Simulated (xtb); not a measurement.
# GaN3H6 (Ga(NH2)3): GFN1-xTB

What is the energy change on altering one bond length of GaN3H6 (Ga(NH2)3) at GFN1-xTB? 

The results are computed with xtb 6.7.1.

7 further runs of the same task are left out: 7 set aside as unsound or not needed.

### Step 1. The molecule

GaN3H6: 10 atoms, total charge 0, spin state singlet. As SMILES, `[NH2][Ga]([NH2])[NH2]`. Geometry: a GFN2-xTB relaxation, a rough one for these elements and not checked as a minimum.

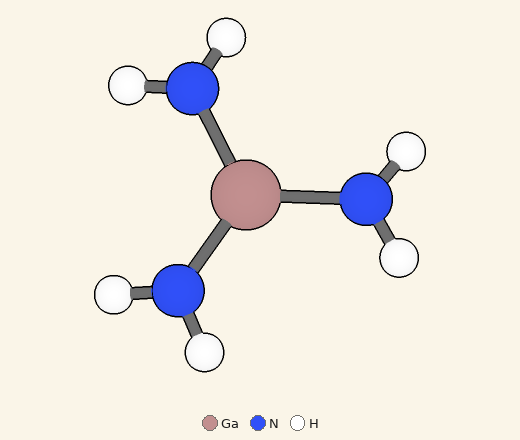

Viewed from a chosen angle; gallium pink, nitrogen blue, hydrogen white.

### Step 2. Energy and forces at GFN1-xTB

Input file input.xyz:

```xyz
10

Ga    -0.00247     0.00075    -0.02722
N      1.81621    -0.00849    -0.16542
H      2.35275    -0.84244     0.03909
H      2.36579     0.80868     0.06819
N     -0.90579     1.58271    -0.13481
H     -1.88362     1.64453     0.12054
H     -0.44836     2.45935     0.08346
N     -0.91818    -1.57346    -0.15443
H     -0.47522    -2.45072     0.08830
H     -1.90111    -1.62091     0.08231
```

The run is started by

```bash
$ xtb input.xyz --gfn 1 --json --grad > input.out 2> xtb.err
```

Standard output, cut to the lines that bear on the results:

```text
* xtb version 6.7.1
[...]
          :  # basis functions                  34          :
[...]
          :  # electrons                        24          :
[...]
          :  Hamiltonian                  GFN1-xTB          :
[...]
          :  net charge                          0          :
          :  unpaired electrons                  0          :
[...]
   *** convergence criteria satisfied after 9 iterations ***
[...]
         ::                     SUMMARY                     ::
         :::::::::::::::::::::::::::::::::::::::::::::::::::::
         :: total energy             -14.169491088083 Eh    ::
         :: gradient norm              0.023744954388 Eh/a0 ::
         :: HOMO-LUMO gap              5.609853680191 eV    ::
         ::.................................................::
         :: SCC energy               -14.305155765515 Eh    ::
         :: -> electrostatic           0.070925027458 Eh    ::
         :: repulsion energy           0.138161167847 Eh    ::
         :: dispersion energy         -0.002496490415 Eh    ::
         :: halogen bond corr.         0.000000000000 Eh    ::
         :: add. restraining           0.000000000000 Eh    ::
         :: total charge               0.000000000000 e     ::
         :::::::::::::::::::::::::::::::::::::::::::::::::::::
[...]
        12        2.0000           -0.3716240             -10.1124 (HOMO)
        13                         -0.1654656              -4.5025 (LUMO)
[...]
     #   Z sym  total        # sym  WBO       # sym  WBO       # sym  WBO
 ---------------------------------------------------------------------------
     1  31 Ga   3.372 --     2 N    1.076     5 N    1.075     8 N    1.075
     2   7 N    3.094 --     1 Ga   1.076     4 H    0.928     3 H    0.928
     3   1 H    0.964 --     2 N    0.928
     4   1 H    0.964 --     2 N    0.928
     5   7 N    3.094 --     1 Ga   1.075     7 H    0.928     6 H    0.928
     6   1 H    0.965 --     5 N    0.928
     7   1 H    0.964 --     5 N    0.928
     8   7 N    3.095 --     1 Ga   1.075    10 H    0.929     9 H    0.929
     9   1 H    0.965 --     8 N    0.929
    10   1 H    0.965 --     8 N    0.929
 ---------------------------------------------------------------------------
[...]
          | TOTAL ENERGY              -14.169491088083 Eh   |
          | GRADIENT NORM               0.023744954388 Eh/α |
          | HOMO-LUMO GAP               5.609853680191 eV   |
           -------------------------------------------------
[...]
```

Standard error:

```text
normal termination of xtb
```

It took 0.025 s on 1 thread of Intel Xeon 6975P-C (Granite Rapids), shared host.

### Step 3. The distorted shape, same level

Input file mol.xyz:

```xyz
10
Ga(NH2)3
Ga    -0.91179     0.00537     0.04188
N      1.81621    -0.00849    -0.16542
H      2.35275    -0.84244     0.03909
H      2.36579     0.80868     0.06819
N     -1.81511     1.58733    -0.06571
H     -2.79294     1.64915     0.18964
H     -1.35768     2.46397     0.15256
N     -1.82750    -1.56884    -0.08533
H     -1.38454    -2.44610     0.15740
H     -2.81043    -1.61629     0.15141
```

The run is started by

```bash
$ xtb mol.xyz --grad --chrg 0 --gfn 1 --parallel 1 | tee xtb.out
```

Standard output, cut to the lines that bear on the results:

```text
* xtb version 6.7.1
[...]
          :  # basis functions                  34          :
[...]
          :  # electrons                        24          :
[...]
          :  Hamiltonian                  GFN1-xTB          :
[...]
          :  net charge                          0          :
          :  unpaired electrons                  0          :
[...]
   *** convergence criteria satisfied after 10 iterations ***
[...]
         ::                     SUMMARY                     ::
         :::::::::::::::::::::::::::::::::::::::::::::::::::::
         :: total energy             -14.093683287503 Eh    ::
         :: gradient norm              0.080887038280 Eh/a0 ::
         :: HOMO-LUMO gap              1.454491544039 eV    ::
         ::.................................................::
         :: SCC energy               -14.219753873073 Eh    ::
         :: -> electrostatic           0.075932334236 Eh    ::
         :: repulsion energy           0.128518682457 Eh    ::
         :: dispersion energy         -0.002448096887 Eh    ::
         :: halogen bond corr.         0.000000000000 Eh    ::
         :: add. restraining           0.000000000000 Eh    ::
         :: total charge               0.000000000000 e     ::
         :::::::::::::::::::::::::::::::::::::::::::::::::::::
[...]
        12        2.0000           -0.3355691              -9.1313 (HOMO)
        13                         -0.2821176              -7.6768 (LUMO)
[...]
          | TOTAL ENERGY              -14.093683287503 Eh   |
          | GRADIENT NORM               0.080887038280 Eh/α |
          | HOMO-LUMO GAP               1.454491544039 eV   |
           -------------------------------------------------
[...]
```

Standard error:

```text
normal termination of xtb
```

Run time: 0.025 s. Hardware: 1 thread of Intel Xeon 6975P-C (Granite Rapids), shared host.

### Step 4. Outcome

Level: GFN1-xTB.

| quantity | value |
| --- | --- |
| first shape: total energy | -14.16949 Eh |
| first shape: dipole moment | 3.13 D |
| first shape: HOMO energy | -10.11 eV |
| first shape: LUMO energy | -4.50 eV |
| first shape: HOMO–LUMO gap | 5.61 eV |
| first shape: dispersion energy | -6.55 kJ/mol |
| first shape: largest force on an atom | 0.628 eV/Å |
| distorted shape: total energy | -14.09368 Eh |
| distorted shape: dipole moment | 4.56 D |
| distorted shape: HOMO energy | -9.13 eV |
| distorted shape: LUMO energy | -7.68 eV |
| distorted shape: HOMO–LUMO gap | 1.45 eV |
| distorted shape: dispersion energy | -6.43 kJ/mol |
| distorted shape: largest force on an atom | 3.129 eV/Å |
| energy change with the Ga1–N2 bond stretched from 1.824 to 2.736 Å | 2.063 eV |

**Reading.** With the Ga1–N2 bond stretched from 1.824 to 2.736 Å the energy rises by 2.06 eV (48 kcal/mol). The first shape isn't relaxed at this level, so the change isn't measured from a minimum. The largest force (first shape) is 0.63 eV/Å: the shape isn't a stationary point for this species at this level. Mulliken charges (first shape) run from -0.56 on N2 to +0.50 on Ga1.
